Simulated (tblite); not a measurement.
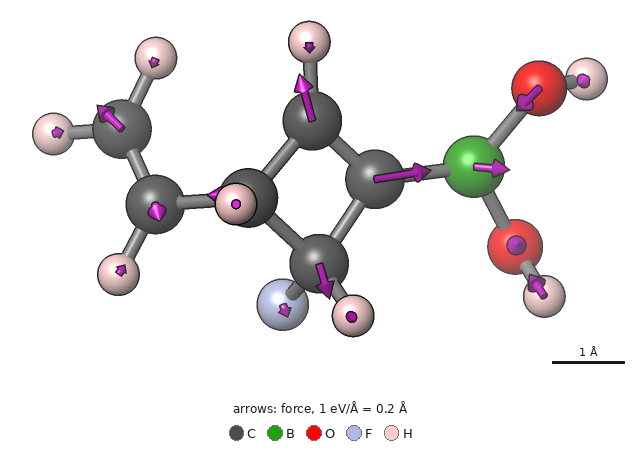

Starting geometry of C₆H₈BFO₂ with the computed forces as purple arrows. The picture is a ball-and-stick view, seen from a free direction.

All numbers below come from tblite 0.8.0, GFN2-xTB geometry optimisation, gas phase. 

Question: What follows when this structure is relaxed?

Answer: It isn't relaxed: the largest force vector, on a C atom, is 4.48 eV/Å. The final displacements have little in common with the starting forces (cosine between the two patterns 0.26). The energy falls by 1.668 eV in 125 geometry steps. An H atom moves most after the best rigid fit: 1.24 Å. Largest moves by element: H 1.24 Å, F 0.35 Å, C 0.30 Å, O 0.21 Å, B 0.17 Å. Among the contacts that change: B–O 1.466 → 1.348 Å, C–C 1.473 → 1.563 Å, C–C 1.455 → 1.517 Å, H–O 1.017 → 0.957 Å. Bond angles that change, for instance: F–C–H 113.7° → 106.2°, C–C–F 110.3° → 116.3°, C–C–C 119.4° → 124.5°. Groups turn about B–O by about 85°, B–O by about 25°, C–C by about 25°. The run took 0.92 s on 1 thread of Arm Neoverse V1, on a shared host.
